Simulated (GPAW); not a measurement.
# Ag chain with a Pd atom on top of one atom: one junction, four ways to compute it

The conductance of an Ag chain with a Pd atom on top of one atom at zero bias, for electrons of each energy, on one geometry (GPAW), by PBE and DZP basis; PBE and SZP basis; PBE and SZ basis; revPBE and DZP basis. SZ, SZP and DZP are atomic-orbital bases of growing size. The atoms stand where they were built, without relaxation. Both spins are treated alike.

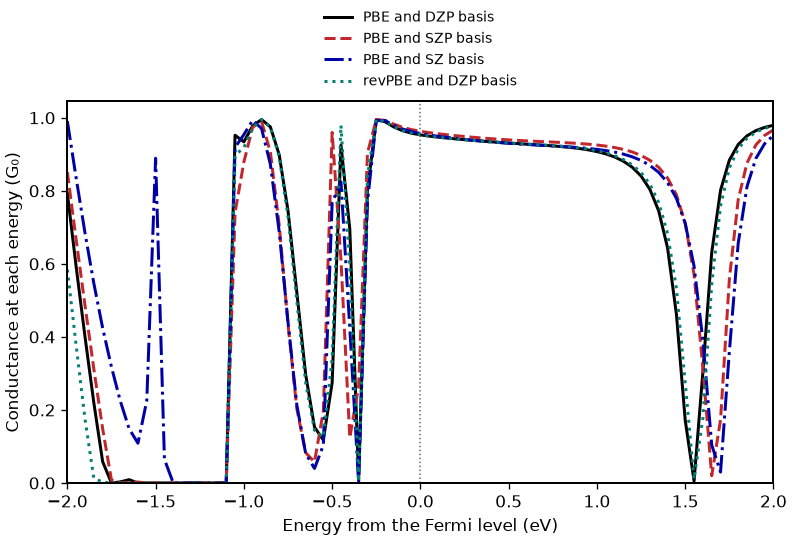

| run | conductance at the Fermi level (G₀ = 2e²/h) |
| --- | --- |
| PBE and DZP basis | 0.953 |
| PBE and SZP basis | 0.963 |
| PBE and SZ basis | 0.957 |
| revPBE and DZP basis | 0.953 |

At the Fermi level the conductances lie within 2 % of each other. The largest difference from the first one anywhere in the window is 0.89 G₀. Peaks and dips narrower than the step between energies can be missed or misdrawn.

Wall times in the study that this comes from, which may hold more runs than are used here (GPAW, transmission, Ag13Pd, 14 atoms, k-mesh 1×1×3, transverse mesh 1×1), all on 1 thread of Arm Neoverse V2, shared host:

| level | basis | wall time |
| --- | --- | --- |
| PBE, LCAO | dzp | 86 s |
| PBE, LCAO | szp(dzp) | 54 s |
| PBE, LCAO | sz(dzp) | 50 s |
| revPBE, LCAO | dzp | 79 s |
